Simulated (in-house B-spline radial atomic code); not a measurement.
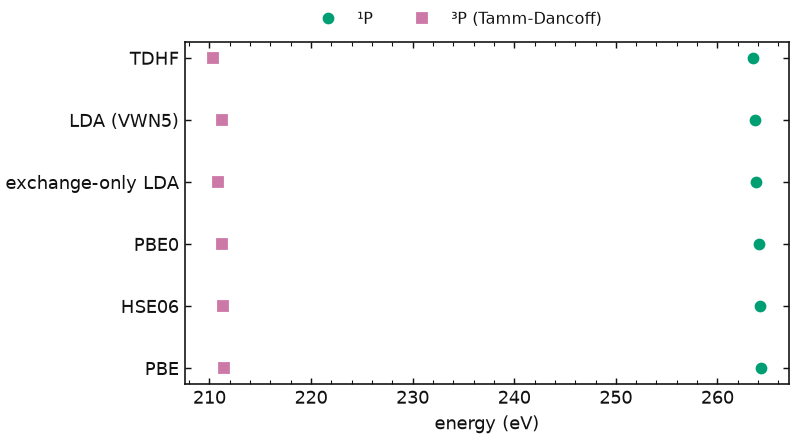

The closed-shell system Os³⁰⁺, [Kr] 4d10. All runs are linear response, scalar-relativistic (spin-free X2C), without spin-orbit coupling, computed with an in-house B-spline radial code. The plot shows the lowest ¹P (full response) and ³P (Tamm-Dancoff) excitations, 4d→4f, by HSE06, LDA (VWN5), PBE, PBE0, TDHF and exchange-only LDA.

Q: How far do the methods spread?

A: The ¹P energy runs from 263.5 eV (TDHF) to 264.3 eV (PBE), the ³P energy from 210.3 eV (TDHF) to 211.5 eV (PBE). The gap between the two (full singlet less Tamm-Dancoff triplet) is smallest for LDA (VWN5) (52.5 eV) and largest for TDHF (53.2 eV). Spin-orbit splitting, absent here, is large and would split and mix these terms.

Cost: 6 timed runs behind this took 2.4 to 4.4 s of wall time each (median 3 s), on one thread of Arm Neoverse N1. The hosts were shared, so the times are rough.
